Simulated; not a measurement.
# Run report: CH8SSiZn, molecular dynamics (part 1 of 5)

The run: molecular dynamics of CH8SSiZn. Method and program: RKS PBE0/def2-mTZVP.

It belongs to a series of runs on one base structure; here: dynamics from the highest image of the converged band. Figures and captions count atoms from 1; the log counts them from 0 in places.

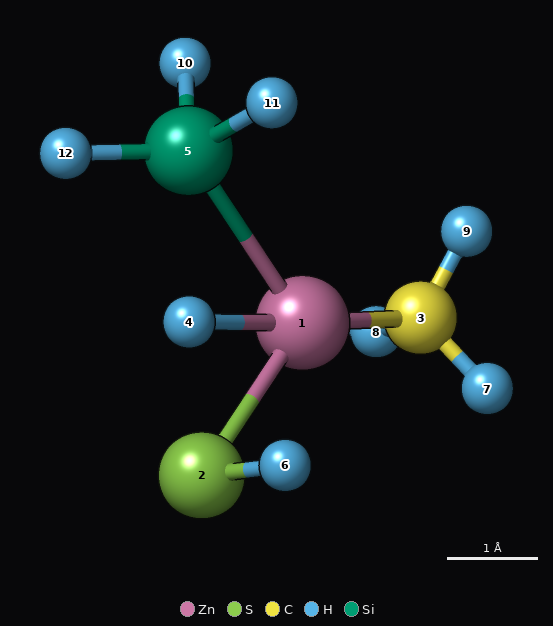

The input geometry (ball-and-stick view, seen at a tilt; atoms are numbered from 1 in the order of the input). Sticks mark near contacts.

## Results in brief

```json
{"quantity": "outcome", "value": "finished"}
{"quantity": "mean temperature over the second half", "value": "505 K"}
{"quantity": "trajectory", "value": "200 steps, 100 fs"}
{"quantity": "ensemble", "value": "nve"}
{"quantity": "temperature in the input", "value": "100.0 K"}
{"quantity": "time step", "value": "0.5 fs"}
{"quantity": "potential energy (last step)", "value": "−68284.5788 eV"}
{"quantity": "mean-field energy (last step)", "value": "−68284.5788 eV"}
{"quantity": "largest force (length of the vector) (last step)", "value": "1.635 eV/Å"}
{"quantity": "hardware", "value": "4 threads of Arm Neoverse N1, 16 GiB of memory available, shared host"}
{"quantity": "wall time", "value": "13 min (CPU time 47 min)"}
{"quantity": "peak memory", "value": "0.32 GiB"}
```

So short a trajectory is not equilibrated.

## The input
```yaml
crystal:
  periodic: [false, false, false]
  atoms:
    - { symbol: Zn, position_ang: [-0.02998, 0.00613, 0.629999] }
    - { symbol: S, position_ang: [-0.567694, 2.379943, 0.937015] }
    - { symbol: C, position_ang: [0.518509, -1.50523, 1.736241] }
    - { symbol: H, position_ang: [-0.578409, 1.36723, -0.44939] }
    - { symbol: Si, position_ang: [-0.453875, 0.193193, -1.950665] }
    - { symbol: H, position_ang: [0.703662, 2.748243, 0.653945] }
    - { symbol: H, position_ang: [1.175128, -1.172188, 2.542415] }
    - { symbol: H, position_ang: [-0.359784, -1.972229, 2.188788] }
    - { symbol: H, position_ang: [1.040405, -2.262853, 1.149416] }
    - { symbol: H, position_ang: [-0.907494, -1.213712, -2.169344] }
    - { symbol: H, position_ang: [0.878585, 0.356267, -2.602539] }
    - { symbol: H, position_ang: [-1.419252, 1.075203, -2.665984] }
basis:
  gaussian: { orbitals: def2-mTZVP }
hamiltonian:
  xc: pbe0
md:
  timestep: 0.5
  n_steps: 200
  ensemble: nve
  temperature: 100.0
  initial_velocities: maxwell_boltzmann
  seed: 8976
```

Launched with:
```bash
dft run input.yaml --threads 4 --pin off --max-ram 5120MiB --backend cpu --events-out ev --progress --plain --runs-dir out
```

## What the program printed
```
Engine: dft, aarch64-unknown-linux-gnu
Functional definition: PBE0
  parameter a = 0.25
  parameter kappa = 0.804
  parameter beta = 0.06672455060314922
  exchange = (1 - a)*pbe_x(kappa = kappa, mu = beta*pi^2/3) + a*exact_x
  correlation = pbe_c(beta = beta)
1270 factors; integrals over basis functions are off by at most 6.5e-4 eV
mean field evaluation 1: about -68275.9770 eV, gradient 6.4e1 eV
mean field evaluation 2: about -68267.5846 eV, gradient 9.9e1 eV
mean field evaluation 4: about -68283.7716 eV, gradient 5.4e0 eV
mean field evaluation 8: about -68283.9417 eV, gradient 4.6e-1 eV
mean field evaluation 16: about -68283.9425 eV, gradient 4.4e-5 eV
mean field -68283.94250437 eV, -2509.3886025171 hartree, gradient 4.4e-5 eV, S^2 0.000000; 0 other end points of the search recorded, 0 dependent functions left out
the calculation of the forces begins
reference -68283.94254173 eV, -2509.3886038898 hartree; 37, 37 occupied and 83, 83 virtual orbitals, 1270 factors
md step     0: t =     0.00 fs  T =   100.0 K  F+E_penalty+E_count = -68283.94250437 eV  E_kin = 0.129260 eV  conserved = -68283.81324437 eV  (28 SCF iters)
these checks for a lower state are left out or cut short: starts, cluster_reference, orbital_swaps, neighbouring_geometries, increment
1270 factors; integrals over basis functions are off by at most 6.5e-4 eV
mean field -68283.93930345 eV, -2509.3884848854 hartree, gradient 2.1e-5 eV, S^2 0.000000; 0 other end points of the search recorded, 0 dependent functions left out
the calculation of the forces begins
reference -68283.93934080 eV, -2509.3884862578 hartree; 37, 37 occupied and 83, 83 virtual orbitals, 1270 factors
md step     1: t =     0.50 fs  T =    97.6 K  F+E_penalty+E_count = -68283.93930345 eV  E_kin = 0.126106 eV  conserved = -68283.81319758 eV  (27 SCF iters)
[... from here on the SCF iterations and repeated set-up lines of each step are left out, up to the last step ...]
md step     2: t =     1.00 fs  T =    90.9 K  F+E_penalty+E_count = -68283.93050588 eV  E_kin = 0.117443 eV  conserved = -68283.81306280 eV  (27 SCF iters)
md step     3: t =     1.50 fs  T =    81.5 K  F+E_penalty+E_count = -68283.91823366 eV  E_kin = 0.105353 eV  conserved = -68283.81288061 eV  (26 SCF iters)
md step     4: t =     2.00 fs  T =    71.7 K  F+E_penalty+E_count = -68283.90534356 eV  E_kin = 0.092635 eV  conserved = -68283.81270841 eV  (26 SCF iters)
md step     5: t =     2.50 fs  T =    63.4 K  F+E_penalty+E_count = -68283.89453412 eV  E_kin = 0.081935 eV  conserved = -68283.81259952 eV  (25 SCF iters)
md step     6: t =     3.00 fs  T =    58.0 K  F+E_penalty+E_count = -68283.88751857 eV  E_kin = 0.074936 eV  conserved = -68283.81258262 eV  (24 SCF iters)
md step     7: t =     3.50 fs  T =    55.6 K  F+E_penalty+E_count = -68283.88457791 eV  E_kin = 0.071927 eV  conserved = -68283.81265130 eV  (26 SCF iters)
md step     8: t =     4.00 fs  T =    55.6 K  F+E_penalty+E_count = -68283.88465360 eV  E_kin = 0.071884 eV  conserved = -68283.81276937 eV  (27 SCF iters)
md step     9: t =     4.50 fs  T =    56.5 K  F+E_penalty+E_count = -68283.88590278 eV  E_kin = 0.073015 eV  conserved = -68283.81288793 eV  (26 SCF iters)
md step    10: t =     5.00 fs  T =    56.9 K  F+E_penalty+E_count = -68283.88645788 eV  E_kin = 0.073493 eV  conserved = -68283.81296465 eV  (27 SCF iters)
md step    11: t =     5.50 fs  T =    55.8 K  F+E_penalty+E_count = -68283.88509397 eV  E_kin = 0.072117 eV  conserved = -68283.81297674 eV  (26 SCF iters)
md step    12: t =     6.00 fs  T =    53.1 K  F+E_penalty+E_count = -68283.88159698 eV  E_kin = 0.068672 eV  conserved = -68283.81292476 eV  (25 SCF iters)
md step    13: t =     6.50 fs  T =    49.5 K  F+E_penalty+E_count = -68283.87676452 eV  E_kin = 0.063935 eV  conserved = -68283.81282918 eV  (25 SCF iters)
md step    14: t =     7.00 fs  T =    45.9 K  F+E_penalty+E_count = -68283.87208809 eV  E_kin = 0.059365 eV  conserved = -68283.81272269 eV  (26 SCF iters)
md step    15: t =     7.50 fs  T =    43.8 K  F+E_penalty+E_count = -68283.86923805 eV  E_kin = 0.056598 eV  conserved = -68283.81264025 eV  (25 SCF iters)
md step    16: t =     8.00 fs  T =    44.0 K  F+E_penalty+E_count = -68283.86950854 eV  E_kin = 0.056899 eV  conserved = -68283.81260955 eV  (26 SCF iters)
md step    17: t =     8.50 fs  T =    47.0 K  F+E_penalty+E_count = -68283.87337996 eV  E_kin = 0.060737 eV  conserved = -68283.81264289 eV  (25 SCF iters)
md step    18: t =     9.00 fs  T =    52.3 K  F+E_penalty+E_count = -68283.88032459 eV  E_kin = 0.067591 eV  conserved = -68283.81273371 eV  (25 SCF iters)
md step    19: t =     9.50 fs  T =    58.8 K  F+E_penalty+E_count = -68283.88891178 eV  E_kin = 0.076054 eV  conserved = -68283.81285813 eV  (25 SCF iters)
md step    20: t =    10.00 fs  T =    65.1 K  F+E_penalty+E_count = -68283.89718646 eV  E_kin = 0.084205 eV  conserved = -68283.81298136 eV  (26 SCF iters)
md step    21: t =    10.50 fs  T =    69.7 K  F+E_penalty+E_count = -68283.90321829 eV  E_kin = 0.090151 eV  conserved = -68283.81306735 eV  (29 SCF iters)
md step    22: t =    11.00 fs  T =    71.6 K  F+E_penalty+E_count = -68283.90566610 eV  E_kin = 0.092576 eV  conserved = -68283.81309002 eV  (25 SCF iters)
md step    23: t =    11.50 fs  T =    70.5 K  F+E_penalty+E_count = -68283.90418069 eV  E_kin = 0.091138 eV  conserved = -68283.81304302 eV  (26 SCF iters)
md step    24: t =    12.00 fs  T =    67.0 K  F+E_penalty+E_count = -68283.89949633 eV  E_kin = 0.086552 eV  conserved = -68283.81294415 eV  (26 SCF iters)
md step    25: t =    12.50 fs  T =    62.1 K  F+E_penalty+E_count = -68283.89314907 eV  E_kin = 0.080319 eV  conserved = -68283.81283027 eV  (27 SCF iters)
md step    26: t =    13.00 fs  T =    57.4 K  F+E_penalty+E_count = -68283.88690417 eV  E_kin = 0.074161 eV  conserved = -68283.81274318 eV  (25 SCF iters)
md step    27: t =    13.50 fs  T =    53.7 K  F+E_penalty+E_count = -68283.88211216 eV  E_kin = 0.069401 eV  conserved = -68283.81271164 eV  (26 SCF iters)
md step    28: t =    14.00 fs  T =    51.5 K  F+E_penalty+E_count = -68283.87926608 eV  E_kin = 0.066527 eV  conserved = -68283.81273912 eV  (25 SCF iters)
md step    29: t =    14.50 fs  T =    50.4 K  F+E_penalty+E_count = -68283.87794552 eV  E_kin = 0.065142 eV  conserved = -68283.81280380 eV  (27 SCF iters)
md step    30: t =    15.00 fs  T =    49.7 K  F+E_penalty+E_count = -68283.87714836 eV  E_kin = 0.064278 eV  conserved = -68283.81287028 eV  (27 SCF iters)
md step    31: t =    15.50 fs  T =    48.7 K  F+E_penalty+E_count = -68283.87583497 eV  E_kin = 0.062929 eV  conserved = -68283.81290595 eV  (27 SCF iters)
md step    32: t =    16.00 fs  T =    46.8 K  F+E_penalty+E_count = -68283.87343782 eV  E_kin = 0.060545 eV  conserved = -68283.81289326 eV  (26 SCF iters)
md step    33: t =    16.50 fs  T =    44.3 K  F+E_penalty+E_count = -68283.87014061 eV  E_kin = 0.057306 eV  conserved = -68283.81283463 eV  (27 SCF iters)
md step    34: t =    17.00 fs  T =    41.9 K  F+E_penalty+E_count = -68283.86684684 eV  E_kin = 0.054097 eV  conserved = -68283.81274979 eV  (26 SCF iters)
md step    35: t =    17.50 fs  T =    40.4 K  F+E_penalty+E_count = -68283.86487615 eV  E_kin = 0.052208 eV  conserved = -68283.81266789 eV  (27 SCF iters)
md step    36: t =    18.00 fs  T =    40.9 K  F+E_penalty+E_count = -68283.86550937 eV  E_kin = 0.052892 eV  conserved = -68283.81261747 eV  (26 SCF iters)
md step    37: t =    18.50 fs  T =    44.0 K  F+E_penalty+E_count = -68283.86954037 eV  E_kin = 0.056923 eV  conserved = -68283.81261696 eV  (26 SCF iters)
md step    38: t =    19.00 fs  T =    49.8 K  F+E_penalty+E_count = -68283.87698583 eV  E_kin = 0.064317 eV  conserved = -68283.81266847 eV  (27 SCF iters)
md step    39: t =    19.50 fs  T =    57.5 K  F+E_penalty+E_count = -68283.88704982 eV  E_kin = 0.074293 eV  conserved = -68283.81275712 eV  (27 SCF iters)
md step    40: t =    20.00 fs  T =    66.1 K  F+E_penalty+E_count = -68283.89835391 eV  E_kin = 0.085497 eV  conserved = -68283.81285647 eV  (26 SCF iters)
md step    41: t =    20.50 fs  T =    74.6 K  F+E_penalty+E_count = -68283.90935217 eV  E_kin = 0.096415 eV  conserved = -68283.81293690 eV  (26 SCF iters)
md step    42: t =    21.00 fs  T =    81.9 K  F+E_penalty+E_count = -68283.91879722 eV  E_kin = 0.105823 eV  conserved = -68283.81297459 eV  (26 SCF iters)
md step    43: t =    21.50 fs  T =    87.5 K  F+E_penalty+E_count = -68283.92611552 eV  E_kin = 0.113157 eV  conserved = -68283.81295833 eV  (27 SCF iters)
md step    44: t =    22.00 fs  T =    91.8 K  F+E_penalty+E_count = -68283.93158288 eV  E_kin = 0.118690 eV  conserved = -68283.81289332 eV  (29 SCF iters)
md step    45: t =    22.50 fs  T =    95.5 K  F+E_penalty+E_count = -68283.93624120 eV  E_kin = 0.123440 eV  conserved = -68283.81280093 eV  (32 SCF iters)
md step    46: t =    23.00 fs  T =    99.7 K  F+E_penalty+E_count = -68283.94155964 eV  E_kin = 0.128846 eV  conserved = -68283.81271392 eV  (32 SCF iters)
md step    47: t =    23.50 fs  T =   105.4 K  F+E_penalty+E_count = -68283.94892015 eV  E_kin = 0.136253 eV  conserved = -68283.81266675 eV  (32 SCF iters)
md step    48: t =    24.00 fs  T =   113.3 K  F+E_penalty+E_count = -68283.95908631 eV  E_kin = 0.146404 eV  conserved = -68283.81268199 eV  (32 SCF iters)
md step    49: t =    24.50 fs  T =   123.1 K  F+E_penalty+E_count = -68283.97185946 eV  E_kin = 0.159099 eV  conserved = -68283.81276042 eV  (32 SCF iters)
md step    50: t =    25.00 fs  T =   134.0 K  F+E_penalty+E_count = -68283.98607667 eV  E_kin = 0.173198 eV  conserved = -68283.81287905 eV  (32 SCF iters)
md step    51: t =    25.50 fs  T =   144.6 K  F+E_penalty+E_count = -68283.99997250 eV  E_kin = 0.186972 eV  conserved = -68283.81300041 eV  (32 SCF iters)
md step    52: t =    26.00 fs  T =   153.7 K  F+E_penalty+E_count = -68284.01176490 eV  E_kin = 0.198677 eV  conserved = -68283.81308743 eV  (32 SCF iters)
md step    53: t =    26.50 fs  T =   160.2 K  F+E_penalty+E_count = -68284.02023833 eV  E_kin = 0.207122 eV  conserved = -68283.81311625 eV  (32 SCF iters)
md step    54: t =    27.00 fs  T =   164.0 K  F+E_penalty+E_count = -68284.02512125 eV  E_kin = 0.212039 eV  conserved = -68283.81308218 eV  (32 SCF iters)
md step    55: t =    27.50 fs  T =   165.7 K  F+E_penalty+E_count = -68284.02716162 eV  E_kin = 0.214164 eV  conserved = -68283.81299742 eV  (32 SCF iters)
md step    56: t =    28.00 fs  T =   166.4 K  F+E_penalty+E_count = -68284.02792773 eV  E_kin = 0.215044 eV  conserved = -68283.81288398 eV  (32 SCF iters)
md step    57: t =    28.50 fs  T =   167.6 K  F+E_penalty+E_count = -68284.02944120 eV  E_kin = 0.216676 eV  conserved = -68283.81276560 eV  (32 SCF iters)
md step    58: t =    29.00 fs  T =   171.1 K  F+E_penalty+E_count = -68284.03376793 eV  E_kin = 0.221104 eV  conserved = -68283.81266384 eV  (32 SCF iters)
md step    59: t =    29.50 fs  T =   178.0 K  F+E_penalty+E_count = -68284.04264711 eV  E_kin = 0.230050 eV  conserved = -68283.81259745 eV  (32 SCF iters)
md step    60: t =    30.00 fs  T =   189.2 K  F+E_penalty+E_count = -68284.05717650 eV  E_kin = 0.244593 eV  conserved = -68283.81258388 eV  (32 SCF iters)
md step    61: t =    30.50 fs  T =   204.9 K  F+E_penalty+E_count = -68284.07754388 eV  E_kin = 0.264906 eV  conserved = -68283.81263762 eV  (32 SCF iters)
md step    62: t =    31.00 fs  T =   224.4 K  F+E_penalty+E_count = -68284.10284011 eV  E_kin = 0.290079 eV  conserved = -68283.81276108 eV  (32 SCF iters)
md step    63: t =    31.50 fs  T =   246.1 K  F+E_penalty+E_count = -68284.13107706 eV  E_kin = 0.318143 eV  conserved = -68283.81293415 eV  (28 SCF iters)
md step    64: t =    32.00 fs  T =   268.0 K  F+E_penalty+E_count = -68284.15954127 eV  E_kin = 0.346428 eV  conserved = -68283.81311347 eV  (32 SCF iters)
md step    65: t =    32.50 fs  T =   288.0 K  F+E_penalty+E_count = -68284.18547237 eV  E_kin = 0.372224 eV  conserved = -68283.81324809 eV  (32 SCF iters)
md step    66: t =    33.00 fs  T =   304.4 K  F+E_penalty+E_count = -68284.20683232 eV  E_kin = 0.393529 eV  conserved = -68283.81330300 eV  (32 SCF iters)
md step    67: t =    33.50 fs  T =   316.8 K  F+E_penalty+E_count = -68284.22281872 eV  E_kin = 0.409542 eV  conserved = -68283.81327652 eV  (32 SCF iters)
md step    68: t =    34.00 fs  T =   325.5 K  F+E_penalty+E_count = -68284.23387948 eV  E_kin = 0.420681 eV  conserved = -68283.81319846 eV  (32 SCF iters)
md step    69: t =    34.50 fs  T =   331.2 K  F+E_penalty+E_count = -68284.24125916 eV  E_kin = 0.428148 eV  conserved = -68283.81311151 eV  (31 SCF iters)
md step    70: t =    35.00 fs  T =   335.2 K  F+E_penalty+E_count = -68284.24635386 eV  E_kin = 0.433306 eV  conserved = -68283.81304772 eV  (31 SCF iters)
md step    71: t =    35.50 fs  T =   338.2 K  F+E_penalty+E_count = -68284.25022377 eV  E_kin = 0.437209 eV  conserved = -68283.81301468 eV  (32 SCF iters)
md step    72: t =    36.00 fs  T =   340.8 K  F+E_penalty+E_count = -68284.25347684 eV  E_kin = 0.440481 eV  conserved = -68283.81299607 eV  (32 SCF iters)
md step    73: t =    36.50 fs  T =   343.1 K  F+E_penalty+E_count = -68284.25650933 eV  E_kin = 0.443544 eV  conserved = -68283.81296570 eV  (32 SCF iters)
md step    74: t =    37.00 fs  T =   345.8 K  F+E_penalty+E_count = -68284.25989800 eV  E_kin = 0.446994 eV  conserved = -68283.81290449 eV  (32 SCF iters)
md step    75: t =    37.50 fs  T =   349.6 K  F+E_penalty+E_count = -68284.26468618 eV  E_kin = 0.451874 eV  conserved = -68283.81281230 eV  (32 SCF iters)
md step    76: t =    38.00 fs  T =   355.6 K  F+E_penalty+E_count = -68284.27238131 eV  E_kin = 0.459671 eV  conserved = -68283.81271066 eV  (32 SCF iters)
md step    77: t =    38.50 fs  T =   365.1 K  F+E_penalty+E_count = -68284.28462074 eV  E_kin = 0.471985 eV  conserved = -68283.81263581 eV  (31 SCF iters)
md step    78: t =    39.00 fs  T =   379.1 K  F+E_penalty+E_count = -68284.30260653 eV  E_kin = 0.489980 eV  conserved = -68283.81262637 eV  (31 SCF iters)
md step    79: t =    39.50 fs  T =   397.5 K  F+E_penalty+E_count = -68284.32650710 eV  E_kin = 0.513799 eV  conserved = -68283.81270766 eV  (31 SCF iters)
md step    80: t =    40.00 fs  T =   419.5 K  F+E_penalty+E_count = -68284.35506511 eV  E_kin = 0.542186 eV  conserved = -68283.81287872 eV  (31 SCF iters)
md step    81: t =    40.50 fs  T =   442.9 K  F+E_penalty+E_count = -68284.38561451 eV  E_kin = 0.572508 eV  conserved = -68283.81310614 eV  (29 SCF iters)
md step    82: t =    41.00 fs  T =   465.2 K  F+E_penalty+E_count = -68284.41460009 eV  E_kin = 0.601272 eV  conserved = -68283.81332783 eV  (31 SCF iters)
md step    83: t =    41.50 fs  T =   483.6 K  F+E_penalty+E_count = -68284.43852759 eV  E_kin = 0.625056 eV  conserved = -68283.81347130 eV  (31 SCF iters)
md step    84: t =    42.00 fs  T =   496.4 K  F+E_penalty+E_count = -68284.45507565 eV  E_kin = 0.641596 eV  conserved = -68283.81347984 eV  (31 SCF iters)
md step    85: t =    42.50 fs  T =   503.3 K  F+E_penalty+E_count = -68284.46395883 eV  E_kin = 0.650617 eV  conserved = -68283.81334165 eV  (32 SCF iters)
md step    86: t =    43.00 fs  T =   506.0 K  F+E_penalty+E_count = -68284.46711002 eV  E_kin = 0.654004 eV  conserved = -68283.81310587 eV  (32 SCF iters)
md step    87: t =    43.50 fs  T =   506.8 K  F+E_penalty+E_count = -68284.46795895 eV  E_kin = 0.655090 eV  conserved = -68283.81286918 eV  (31 SCF iters)
md step    88: t =    44.00 fs  T =   508.5 K  F+E_penalty+E_count = -68284.47000953 eV  E_kin = 0.657277 eV  conserved = -68283.81273273 eV  (32 SCF iters)
md step    89: t =    44.50 fs  T =   512.6 K  F+E_penalty+E_count = -68284.47534948 eV  E_kin = 0.662598 eV  conserved = -68283.81275113 eV  (32 SCF iters)
md step    90: t =    45.00 fs  T =   519.0 K  F+E_penalty+E_count = -68284.48382522 eV  E_kin = 0.670916 eV  conserved = -68283.81290873 eV  (30 SCF iters)
md step    91: t =    45.50 fs  T =   526.1 K  F+E_penalty+E_count = -68284.49323318 eV  E_kin = 0.680096 eV  conserved = -68283.81313685 eV  (31 SCF iters)
md step    92: t =    46.00 fs  T =   531.4 K  F+E_penalty+E_count = -68284.50030158 eV  E_kin = 0.686948 eV  conserved = -68283.81335325 eV  (31 SCF iters)
md step    93: t =    46.50 fs  T =   532.6 K  F+E_penalty+E_count = -68284.50190391 eV  E_kin = 0.688409 eV  conserved = -68283.81349525 eV  (31 SCF iters)
md step    94: t =    47.00 fs  T =   528.0 K  F+E_penalty+E_count = -68284.49601810 eV  E_kin = 0.682486 eV  conserved = -68283.81353181 eV  (31 SCF iters)
md step    95: t =    47.50 fs  T =   517.4 K  F+E_penalty+E_count = -68284.48222867 eV  E_kin = 0.668769 eV  conserved = -68283.81345977 eV  (32 SCF iters)
md step    96: t =    48.00 fs  T =   501.7 K  F+E_penalty+E_count = -68284.46179924 eV  E_kin = 0.648503 eV  conserved = -68283.81329622 eV  (32 SCF iters)
md step    97: t =    48.50 fs  T =   483.0 K  F+E_penalty+E_count = -68284.43741642 eV  E_kin = 0.624343 eV  conserved = -68283.81307349 eV  (32 SCF iters)
md step    98: t =    49.00 fs  T =   464.1 K  F+E_penalty+E_count = -68284.41268561 eV  E_kin = 0.599851 eV  conserved = -68283.81283432 eV  (32 SCF iters)
md step    99: t =    49.50 fs  T =   447.8 K  F+E_penalty+E_count = -68284.39144893 eV  E_kin = 0.578822 eV  conserved = -68283.81262647 eV  (32 SCF iters)
md step   100: t =    50.00 fs  T =   436.7 K  F+E_penalty+E_count = -68284.37702209 eV  E_kin = 0.564528 eV  conserved = -68283.81249407 eV  (29 SCF iters)
md step   101: t =    50.50 fs  T =   432.5 K  F+E_penalty+E_count = -68284.37149652 eV  E_kin = 0.559030 eV  conserved = -68283.81246665 eV  (25 SCF iters)
md step   102: t =    51.00 fs  T =   435.3 K  F+E_penalty+E_count = -68284.37527229 eV  E_kin = 0.562720 eV  conserved = -68283.81255226 eV  (26 SCF iters)
md step   103: t =    51.50 fs  T =   444.2 K  F+E_penalty+E_count = -68284.38693457 eV  E_kin = 0.574198 eV  conserved = -68283.81273608 eV  (25 SCF iters)
md step   104: t =    52.00 fs  T =   456.8 K  F+E_penalty+E_count = -68284.40349595 eV  E_kin = 0.590511 eV  conserved = -68283.81298459 eV  (32 SCF iters)
md step   105: t =    52.50 fs  T =   470.1 K  F+E_penalty+E_count = -68284.42094228 eV  E_kin = 0.607691 eV  conserved = -68283.81325159 eV  (32 SCF iters)
```
